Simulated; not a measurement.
# AsS2: from a guess to a relaxed structure, part 3 of 3

The task: take a trial cell of AsS2 to zero force and stress.

DFT PBE, scalar-relativistic, plane waves, PAW.

### Step 4. Final relaxation

The end of the coarse run is made exact in the group found at a tolerance of 0.06 Å and reduced to its primitive cell.

Contents of input.yaml:

```yaml
crystal:
  lattice:
    - [3.4776540363, 0.0, 0.0]
    - [-1.7388270181, 3.011736741, 0.0]
    - [0.0, 0.0, 6.5530563814]
  atoms:
    - { symbol: As, position: [0.0, 0.0, 0.0] }
    - { symbol: S, position: [0.3333333333, 0.6666666667, 0.2228430282] }
    - { symbol: S, position: [0.6666666667, 0.3333333333, 0.7771569718] }
basis:
  ecutwfc: 420
kpoints:
  mp_grid: { grid: [18, 18, 8] }
hamiltonian:
  xc: pbe
scf:
  occupations: { method: gaussian, width: 0.1 }
output:
  forces: true
  stress: true
  eigenvalues: true
relax:
  adjacent_minimum: "off"
  f_tol: 0.01
  max_steps: 80
  cell: { stress_tol: 0.05 }
```

The run is started by

```console
> dft run input.yaml --threads 1 --pin off --max-ram 2048MiB --backend cpu --events-out ev --progress --plain --runs-dir out
```

Standard output:

```text
Warning: RAYON_NUM_THREADS=1 ignored (pool sized by the plan → 1); use --threads N
Engine: dft, x86_64-unknown-linux-gnu
Pseudopotentials: kind: paw
Pseudopotential: As, paw, valence charge 15, recommended cutoff 420 eV (normal), As.paw
Pseudopotential: S, paw, valence charge 6, recommended cutoff 420 eV (normal), S.paw
Functional definition: PBE
  parameter kappa = 0.804
  parameter beta = 0.06672455060314922
  exchange = pbe_x(kappa = kappa, mu = beta*pi^2/3)
  correlation = pbe_c(beta = beta)
Crystal: 3 atoms, lattice volume = 68.635 Å³
Basis set: ecut = 420 eV, 1335 PW (Γ), exchange–correlation on 48×48×90 points (8 copies of the dense FFT grid, shifted against one another)
Bands: 18, of which v1, the nominal top of the filled ones, is band 14 counted from 1 (13 counted from 0)
Symmetry: 12 space group operations
Space group: P-3m1 (ITA 164), of the structure as read, at distance tolerance 4.1e-5 Å
k-points: 266 of 2592
Non-local potential: As, projectors of the file, l = 0: 2, l = 1: 2, l = 2: 3, l = 3: 1
Non-local potential: S, projectors of the file, l = 0: 2, l = 1: 2, l = 2: 2
PAW form: soft (Blöchl's): semilocal exchange-correlation on the pseudo side does not see the compensation charge
PAW one-centre angular grid: As, 590 points (default); XC on 64 Gauss nodes
PAW one-centre angular grid: S, 110 points (default); XC on 64 Gauss nodes
Initial density: superposition of atomic densities (neutral atoms: chi_scale 0, normalization atom), corrected by the library's trained network
Initial wavefunctions: pseudopotential atomic-orbital guess
Functional: x = pbe(κ = 0.804, μ = 0.2195149727645171), c = pbe(β = 0.06672455060314922)
SCF iter   1: F=—  HF=-6660.120486 eV  |F-HF|=—  |Δ(HF+E_count)|=         —  Δρ=2.05e-3  dr2=1.95e-3  ethr=1.77e-3  ⟨swp⟩=5.9  Hψ=24742  notcnv=0
preconditioner: auto → LDOS  [metal: Δε(μ)=0.002 eV  Ē_g=10.042 eV  σ=0.100 eV  W_gap=0.01  n_scr=22 (ndim 8)  ℏωp=18.5 eV  f_vac=0.118  D(μ)=1.67/eV (n_scr^D=10)  β→1.0]
SCF iter   2: F=—  HF=-6660.120669 eV  |F-HF|=—  |Δ(HF+E_count)|=   1.84e-4  Δρ=6.74e-4  dr2=5.12e-4  ethr=7.22e-6  ⟨swp⟩=2.0  Hψ=9155  notcnv=0
SCF iter   3: F=—  HF=-6660.120608 eV  |F-HF|=—  |Δ(HF+E_count)|=   6.13e-5  Δρ=2.79e-4  dr2=1.04e-4  ethr=1.90e-6  ⟨swp⟩=2.1  Hψ=6596  notcnv=0
SCF iter   4: F=—  HF=-6660.120584 eV  |F-HF|=—  |Δ(HF+E_count)|=   2.36e-5  Δρ=8.36e-5  dr2=9.55e-6  ethr=3.85e-7  ⟨swp⟩=2.7  Hψ=7807  notcnv=0
SCF iter   5: F=—  HF=-6660.120616 eV  |F-HF|=—  |Δ(HF+E_count)|=   3.18e-5  Δρ=2.17e-5  dr2=4.58e-7  ethr=3.54e-8  ⟨swp⟩=2.3  Hψ=8330  notcnv=0
SCF iter   6: F=-6660.120616 eV  HF=-6660.120616 eV  |F-HF|=3.70e-9  |Δ(HF+E_count)|=   2.85e-7  Δρ=4.85e-6  dr2=2.40e-8  ethr=3.70e-10  ⟨swp⟩=6.6  Hψ=23736  notcnv=0
SCF 1 converged in 6 iterations: F = -6660.120616 eV  dr2 = 2.40e-8
relax step   1: F+E_penalty+E_count = -6660.12061589 eV  Δ(F+E_penalty+E_count) = +0.000e0 eV  max|allowed force component| = 1.237e-2 eV/Å  Δτ_max = 0.0000 Å  P = -0.063 GPa  Ω = 68.635 Å³  (6 SCF iters, dr2 threshold 1.00e-7 eV, accepted)
Crystal: 3 atoms, lattice volume = 68.768 Å³
Initial density: handed on by an earlier stage of this run
Initial wavefunctions: those handed on with the density
iter 1 solved again at ethr=6.52e-8 eV; its pass at ethr=3.10e-3 eV (dr2=1.76e-5 eV) is discarded
SCF iter   1: F=—  HF=-6660.120815 eV  |F-HF|=—  |Δ(HF+E_count)|=         —  Δρ=1.94e-4  dr2=1.40e-5  ethr=6.52e-8  ⟨swp⟩=3.0  Hψ=29710  notcnv=0
preconditioner: auto → LDOS  [metal: Δε(μ)=0.004 eV  Ē_g=10.051 eV  σ=0.100 eV  W_gap=0.02  n_scr=22 (ndim 8)  ℏωp=18.5 eV  f_vac=0.124  D(μ)=1.67/eV (n_scr^D=10)  β→1.0]
SCF iter   2: F=—  HF=-6660.120847 eV  |F-HF|=—  |Δ(HF+E_count)|=   3.15e-5  Δρ=2.54e-5  dr2=4.70e-7  ethr=5.17e-8  ⟨swp⟩=2.4  Hψ=6445  notcnv=0
SCF iter   3: F=—  HF=-6660.120847 eV  |F-HF|=—  |Δ(HF+E_count)|=   5.71e-8  Δρ=8.09e-6  dr2=7.19e-8  ethr=1.39e-10  ⟨swp⟩=6.6  Hψ=24561  notcnv=0
SCF iter   4: F=-6660.120847 eV  HF=-6660.120847 eV  |F-HF|=1.31e-8  |Δ(HF+E_count)|=   2.33e-9  Δρ=4.14e-6  dr2=1.73e-8  ethr=1.39e-10  ⟨swp⟩=5.0  Hψ=16377  notcnv=0
SCF 2 converged in 4 iterations: F = -6660.120847 eV  dr2 = 1.73e-8
relax step   2: F+E_penalty+E_count = -6660.12084657 eV  Δ(F+E_penalty+E_count) = -2.307e-4 eV  max|allowed force component| = 5.127e-3 eV/Å  Δτ_max = 0.0050 Å  P = +0.028 GPa  Ω = 68.768 Å³  energy of the carried Pulay correction = -8.372e-6 eV  (4 SCF iters, dr2 threshold 3.76e-8 eV, accepted)
Crystal: 3 atoms, lattice volume = 69.623 Å³
Basis set: ecut = 420 eV, 1349 PW (Γ), exchange–correlation on 48×48×90 points (8 copies of the dense FFT grid, shifted against one another)
iter 1 solved again at ethr=8.31e-7 eV; its pass at ethr=3.10e-3 eV (dr2=2.24e-4 eV) is discarded
SCF iter   1: F=—  HF=-6660.121258 eV  |F-HF|=—  |Δ(HF+E_count)|=         —  Δρ=8.04e-4  dr2=2.20e-4  ethr=8.31e-7  ⟨swp⟩=3.2  Hψ=32235  notcnv=0
preconditioner: auto → LDOS  [metal: Δε(μ)=0.004 eV  Ē_g=10.059 eV  σ=0.100 eV  W_gap=0.02  n_scr=22 (ndim 8)  ℏωp=18.3 eV  f_vac=0.137  D(μ)=1.69/eV (n_scr^D=10)  β→1.0]
SCF iter   2: F=—  HF=-6660.121255 eV  |F-HF|=—  |Δ(HF+E_count)|=   2.63e-6  Δρ=1.69e-4  dr2=2.99e-5  ethr=8.14e-7  ⟨swp⟩=2.0  Hψ=6680  notcnv=0
SCF iter   3: F=—  HF=-6660.121235 eV  |F-HF|=—  |Δ(HF+E_count)|=   2.02e-5  Δρ=7.22e-5  dr2=7.72e-6  ethr=1.11e-7  ⟨swp⟩=2.0  Hψ=6790  notcnv=0
SCF iter   4: F=—  HF=-6660.121234 eV  |F-HF|=—  |Δ(HF+E_count)|=   1.36e-6  Δρ=2.00e-5  dr2=2.47e-7  ethr=2.86e-8  ⟨swp⟩=2.0  Hψ=6316  notcnv=0
SCF iter   5: F=—  HF=-6660.121234 eV  |F-HF|=—  |Δ(HF+E_count)|=   3.10e-9  Δρ=6.09e-6  dr2=2.76e-8  ethr=9.14e-10  ⟨swp⟩=2.0  Hψ=8385  notcnv=0
SCF iter   6: F=-6660.121234 eV  HF=-6660.121234 eV  |F-HF|=1.35e-9  |Δ(HF+E_count)|=   5.62e-9  Δρ=1.45e-6  dr2=2.52e-9  ethr=7.26e-11  ⟨swp⟩=4.1  Hψ=16413  notcnv=0
SCF 3 converged in 6 iterations: F = -6660.121234 eV  dr2 = 2.52e-9
relax step   3: F+E_penalty+E_count = -6660.12123391 eV  Δ(F+E_penalty+E_count) = -3.873e-4 eV  max|allowed force component| = 2.622e-2 eV/Å  Δτ_max = 0.0218 Å  P = +0.164 GPa  Ω = 69.623 Å³  energy of the carried Pulay correction = -6.173e-5 eV  (6 SCF iters, dr2 threshold 1.96e-8 eV, accepted)
Crystal: 3 atoms, lattice volume = 70.242 Å³
Basis set: ecut = 420 eV, 1373 PW (Γ), exchange–correlation on 48×48×90 points (8 copies of the dense FFT grid, shifted against one another)
iter 1 solved again at ethr=3.69e-7 eV; its pass at ethr=3.10e-3 eV (dr2=9.95e-5 eV) is discarded
SCF iter   1: F=—  HF=-6660.121446 eV  |F-HF|=—  |Δ(HF+E_count)|=         —  Δρ=4.85e-4  dr2=8.34e-5  ethr=3.69e-7  ⟨swp⟩=3.1  Hψ=32620  notcnv=0
preconditioner: auto → LDOS  [metal: Δε(μ)=0.002 eV  Ē_g=10.051 eV  σ=0.100 eV  W_gap=0.01  n_scr=22 (ndim 8)  ℏωp=18.3 eV  f_vac=0.145  D(μ)=1.71/eV (n_scr^D=10)  β→1.0]
SCF iter   2: F=—  HF=-6660.121404 eV  |F-HF|=—  |Δ(HF+E_count)|=   4.25e-5  Δρ=8.55e-5  dr2=5.70e-6  ethr=3.09e-7  ⟨swp⟩=2.4  Hψ=7072  notcnv=0
SCF iter   3: F=—  HF=-6660.121404 eV  |F-HF|=—  |Δ(HF+E_count)|=   7.79e-8  Δρ=3.72e-5  dr2=2.24e-6  ethr=2.11e-8  ⟨swp⟩=2.0  Hψ=8399  notcnv=0
SCF iter   4: F=-6660.121403 eV  HF=-6660.121403 eV  |F-HF|=2.62e-8  |Δ(HF+E_count)|=   5.53e-7  Δρ=1.08e-5  dr2=7.54e-8  ethr=5.13e-10  ⟨swp⟩=3.8  Hψ=19449  notcnv=0
SCF 4 converged in 4 iterations: F = -6660.121403 eV  dr2 = 7.54e-8
relax step   4: F+E_penalty+E_count = -6660.12140307 eV  Δ(F+E_penalty+E_count) = -1.692e-4 eV  max|allowed force component| = 3.545e-3 eV/Å  Δτ_max = 0.0113 Å  P = +0.101 GPa  Ω = 70.242 Å³  energy of the carried Pulay correction = -1.000e-4 eV  (4 SCF iters, dr2 threshold 1.39e-7 eV, accepted)
Crystal: 3 atoms, lattice volume = 70.733 Å³
iter 1 solved again at ethr=2.41e-7 eV; its pass at ethr=3.10e-3 eV (dr2=6.51e-5 eV) is discarded
SCF iter   1: F=—  HF=-6660.121513 eV  |F-HF|=—  |Δ(HF+E_count)|=         —  Δρ=3.42e-4  dr2=5.45e-5  ethr=2.41e-7  ⟨swp⟩=3.1  Hψ=30033  notcnv=0
preconditioner: auto → LDOS  [metal: Δε(μ)=0.003 eV  Ē_g=10.045 eV  σ=0.100 eV  W_gap=0.02  n_scr=22 (ndim 8)  ℏωp=18.2 eV  f_vac=0.152  D(μ)=1.72/eV (n_scr^D=10)  β→1.0]
SCF iter   2: F=—  HF=-6660.121451 eV  |F-HF|=—  |Δ(HF+E_count)|=   6.20e-5  Δρ=1.04e-4  dr2=1.24e-5  ethr=2.02e-7  ⟨swp⟩=2.0  Hψ=6524  notcnv=0
SCF iter   3: F=—  HF=-6660.121450 eV  |F-HF|=—  |Δ(HF+E_count)|=   1.13e-6  Δρ=3.85e-5  dr2=2.67e-6  ethr=4.58e-8  ⟨swp⟩=2.0  Hψ=6691  notcnv=0
SCF iter   4: F=—  HF=-6660.121450 eV  |F-HF|=—  |Δ(HF+E_count)|=   6.24e-7  Δρ=1.14e-5  dr2=1.51e-7  ethr=9.91e-9  ⟨swp⟩=2.0  Hψ=6176  notcnv=0
SCF iter   5: F=-6660.121450 eV  HF=-6660.121450 eV  |F-HF|=9.26e-9  |Δ(HF+E_count)|=   9.32e-9  Δρ=3.36e-6  dr2=1.28e-8  ethr=1.50e-10  ⟨swp⟩=4.9  Hψ=17417  notcnv=0
SCF 5 converged in 5 iterations: F = -6660.121450 eV  dr2 = 1.28e-8
relax step   5: F+E_penalty+E_count = -6660.12144952 eV  Δ(F+E_penalty+E_count) = -4.645e-5 eV  max|allowed force component| = 3.594e-3 eV/Å  Δτ_max = 0.0087 Å  P = +0.032 GPa  Ω = 70.733 Å³  energy of the carried Pulay correction = -1.301e-4 eV  (5 SCF iters, dr2 threshold 4.04e-8 eV, accepted)
Basis set: ecut = 420 eV, 1373 PW (Γ), exchange–correlation on 48×48×96 points (8 copies of the dense FFT grid, shifted against one another)
Initial wavefunctions: pseudopotential atomic-orbital guess (no wavefunctions were taken with the density)
iter 1 solved again at ethr=2.33e-7 eV; its pass at ethr=3.10e-3 eV (dr2=6.30e-5 eV) is discarded
SCF iter   1: F=—  HF=-6660.121707 eV  |F-HF|=—  |Δ(HF+E_count)|=         —  Δρ=2.39e-5  dr2=5.44e-8  ethr=2.33e-7  ⟨swp⟩=3.1  Hψ=38792  notcnv=0
preconditioner: auto → LDOS  [metal: Δε(μ)=0.003 eV  Ē_g=10.045 eV  σ=0.100 eV  W_gap=0.02  n_scr=22 (ndim 8)  ℏωp=18.2 eV  f_vac=0.151  D(μ)=1.72/eV (n_scr^D=10)  β→1.0]
SCF iter   2: F=—  HF=-6660.121606 eV  |F-HF|=—  |Δ(HF+E_count)|=   1.02e-4  Δρ=4.86e-6  dr2=2.89e-8  ethr=2.02e-10  ⟨swp⟩=2.6  Hψ=9150  notcnv=0
SCF iter   3: F=—  HF=-6660.121605 eV  |F-HF|=—  |Δ(HF+E_count)|=   8.28e-8  Δρ=1.70e-6  dr2=1.25e-9  ethr=1.07e-10  ⟨swp⟩=2.0  Hψ=8402  notcnv=0
SCF iter   4: F=—  HF=-6660.121605 eV  |F-HF|=—  |Δ(HF+E_count)|=   3.70e-8  Δρ=2.86e-7  dr2=5.75e-11  ethr=4.62e-12  ⟨swp⟩=2.0  Hψ=8398  notcnv=0
SCF iter   5: F=-6660.121605 eV  HF=-6660.121605 eV  |F-HF|=1.82e-12  |Δ(HF+E_count)|=  6.29e-10  Δρ=6.86e-8  dr2=8.85e-12  ethr=1.00e-12  ⟨swp⟩=6.1  Hψ=22166  notcnv=0
SCF 6 converged in 5 iterations: F = -6660.121605 eV  dr2 = 8.85e-12
relax step   6: F+E_penalty+E_count = -6660.12160548 eV  Δ(F+E_penalty+E_count) = -1.560e-4 eV  max|allowed force component| = 3.581e-3 eV/Å  Δτ_max = 0.0000 Å  P = +0.034 GPa  Ω = 70.733 Å³  stress off target by 3.47e-2 GPa  SCF on the basis re-selected at this cell (its energy is not comparable with the rows above)  (5 SCF iters)
basis re-selected at this cell: Δ(F+E_penalty+E_count) = -1.560e-4 eV, ΔP = +0.002 GPa vs the last step (what re-selecting the basis moved, of the pressure what is left beyond the Pulay correction that the steps carried, after the strain that the cell walked since its last selection, with what the two solves' SCF thresholds leave and, on support functions, any second-order correction that the steps lacked; it is no measure of the basis error at this ecutwfc). The dense FFT grid was sized anew with the basis: this SCF ran on 24×24×48 points, the steps before it on 24×24×45, so part of this shift can come from that change (see relax.cell in the input reference). This SCF's stress stands 3.47e-2 GPa from its target on what of the cell is left free (relax.cell.stress_tol is 5.00e-2 GPa) and its largest allowed force component is 3.58e-3 eV/Å (relax.f_tol is 1.00e-2 eV/Å): within both
SCF converged after 5 iterations
Free energy (F): -6660.121605 eV
Harris-Foulkes:  -6660.121605 eV  (|F-HF|=1.82e-12)
Internal energy: -6660.112985 eV  (E = F + TS)
E sigma→0 (E₀):  -6660.117295 eV
Entropy (-TS):   -0.008620 eV (-2.873 meV/atom)
Fermi energy:    5.564956 eV
--- Per-component energies (eV) ---
  E_band       = -320.959634
  E_kinetic    = 312.964600
  E_local      = -3250.188478  (includes V_loc(G=0)·N_el)
  E_nonlocal   = -611.552401
  E_hartree    = 1629.439943
  E_xc         = -271.854685
  E_vxc        = -252.014892  (∫ρ·V_xc dr)
  E_paw        = -3036.338632  (= ΣΔE_a)
  E_vpaw       = 220.951493  (= ΣTr[D̂ρ^β])
  E_aug_tail   = 0.000013  (compensation charges beyond the density's cutoff)
  E_ewald      = -1432.583344
  E_smearing   = -0.008620  (= −TS)
  E_closure    = -0.000000  (closes the sum)
  Σ components = -6660.121605   (vs F -6660.121605, Δ=0.00e0)
--- Forces (eV/Å), atoms counted from 1 ---
  atom   1  As     0.00000000     0.00000000     0.00000000
  atom   2  S     -0.00000000     0.00000000     0.00358067
  atom   3  S     -0.00000000    -0.00000000    -0.00358067
  max |Σ_I F_I| component: 1.85e-17 eV/Å
--- Stress (GPa, compression-positive) ---
        0.034715       0.000000      -0.000000
        0.000000       0.034715       0.000000
       -0.000000       0.000000       0.033171
  P = ⅓ Tr σ = 0.0342 GPa (0.342 kbar)
--- Band table (eV; the first three rows and the last of 266) ---
  k-point 0: bands = ["-30.9991", "-30.9937", "-30.9937", "-30.9911", "-30.9911", "-10.3504", "-7.5450", "-2.4750", "3.5712", "3.7137", "3.7137", "4.5141", "4.5141", "5.1103", "7.7050", "8.2023", "8.2023", "11.7282"]
  k-point 1: bands = ["-30.9991", "-30.9937", "-30.9937", "-30.9911", "-30.9911", "-10.3482", "-7.5547", "-2.4430", "3.4315", "3.7129", "3.7129", "4.5163", "4.5163", "5.2260", "7.6907", "8.1967", "8.1967", "11.8410"]
  k-point 2: bands = ["-30.9991", "-30.9937", "-30.9937", "-30.9911", "-30.9911", "-10.3427", "-7.5778", "-2.3640", "3.1472", "3.7112", "3.7112", "4.5217", "4.5217", "5.4512", "7.6560", "8.1833", "8.1833", "12.1527"]
  k-point 265: bands = ["-30.9963", "-30.9963", "-30.9948", "-30.9874", "-30.9874", "-6.7971", "-6.7971", "-5.7884", "0.1535", "0.1535", "0.3474", "3.7698", "3.7698", "5.6646", "9.2093", "9.2093", "10.0763", "14.0845"]
--- Relaxed structure (5 steps of the walk, 5 accepted, 1 SCFs on fresh bases) ---
  F+E_penalty+E_count = -6660.12160548 eV   max|allowed force component| = 3.581e-3 eV/Å   (the final SCF, on the basis selected at the relaxed cell)
  cell:  # Å, volume = 70.7330 Å³
    - [3.4736339611038685, -2.883421445180939e-11, -5.891201173895191e-29]
    - [-1.736816980526963, 3.0082552537787337, -6.137897984005719e-18]
    - [-2.218374978279312e-28, -1.3355082137506776e-17, 6.7689831976465955]
  atoms:
    - { symbol: As, position: [-6.955864103318187e-34, 1.4254960520585608e-34, 0.0] }
    - { symbol: S, position: [0.3333333333333333, 0.6666666666666665, 0.2157131064423764] }
    - { symbol: S, position: [0.6666666666666665, 0.3333333333333332, 0.7842868935576234] }
```

Run time: 48 s. Hardware: 1 thread of AMD EPYC 9R14 (Zen 4), shared host; peak memory 0.64 GiB.

Relaxation path:

| step | E - E(step 1) (eV/cell) | largest force component (eV/Å) | pressure (GPa) | volume (Å³) |
| --- | --- | --- | --- | --- |
| 1 | 0.0000 | 0.0124 | -0.06 | 68.64 |
| 2 | -0.0002 | 0.0051 | 0.03 | 68.77 |
| 3 | -0.0006 | 0.0262 | 0.16 | 69.62 |
| 4 | -0.0008 | 0.0035 | 0.10 | 70.24 |
| 5 | -0.0008 | 0.0036 | 0.03 | 70.73 |
| 6 | -0.0010 | 0.0036 | 0.03 | 70.73 |

Step 1 is the start. Step 6 repeats the geometry before it on a plane-wave basis chosen anew for that cell, so its energy need not be comparable with the rows above.

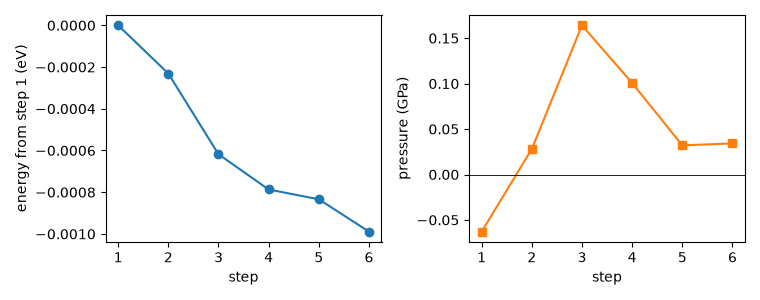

Energy and pressure along the relaxation.

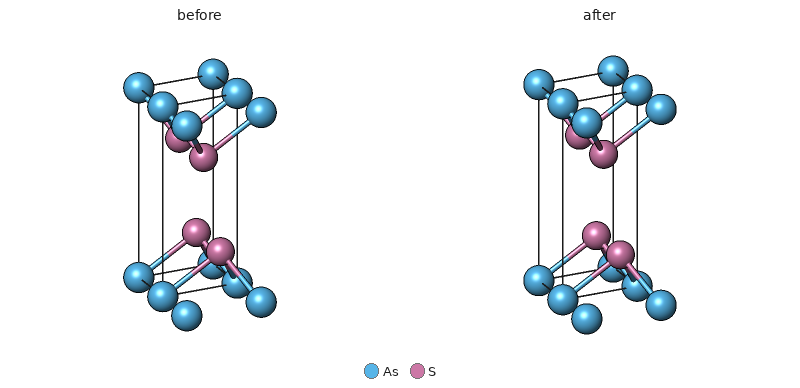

Before and after, at one scale.

|  | before | after | change |
| --- | --- | --- | --- |
| a (Å) | 3.478 | 3.474 | -0.1 % |
| b (Å) | 3.478 | 3.474 | -0.1 % |
| c (Å) | 6.553 | 6.769 | +3.3 % |
| volume (Å³/atom) | 22.88 | 23.58 | +3.1 % |
| shortest distance (Å) | 2.483 | 2.481 | -0.1 % |
| space group (0.01 Å) | P-3m1 | P-3m1 | same |

The run keeps the 12 symmetry operations of the start, so it could not have lowered the symmetry.

### Step 5. What came out

What follows sums up all 3 parts. Changes of volume or cell count from the first structure of part 1.

| quantity | value |
| --- | --- |
| symmetry at the end (tolerance 0.05 Å) | space group P-3m1 (No. 164) |
| conventional cell | a = 3.474 Å, b = 3.474 Å, c = 6.769 Å, α = 90.00°, β = 90.00°, γ = 120.00° |
| volume | 23.58 Å³/atom |
| energy over the elements | +0.05 eV/atom |
| gap on the mesh | none (metal) |

The space group P-3m1 (No. 164) is kept, and the volume per atom grows by 3.7 % from the first guess. The formation energy of this structure is too near zero to say whether it is bound against the elements. No finished test with a distortion of lower symmetry is shown, so the end may be a saddle point. Spin polarisation is off in the runs that give these values; a magnetic solution could lie lower. Layers here are held mostly by dispersion, which this level lacks, so their spacing and the stiffness across them are unreliable there.
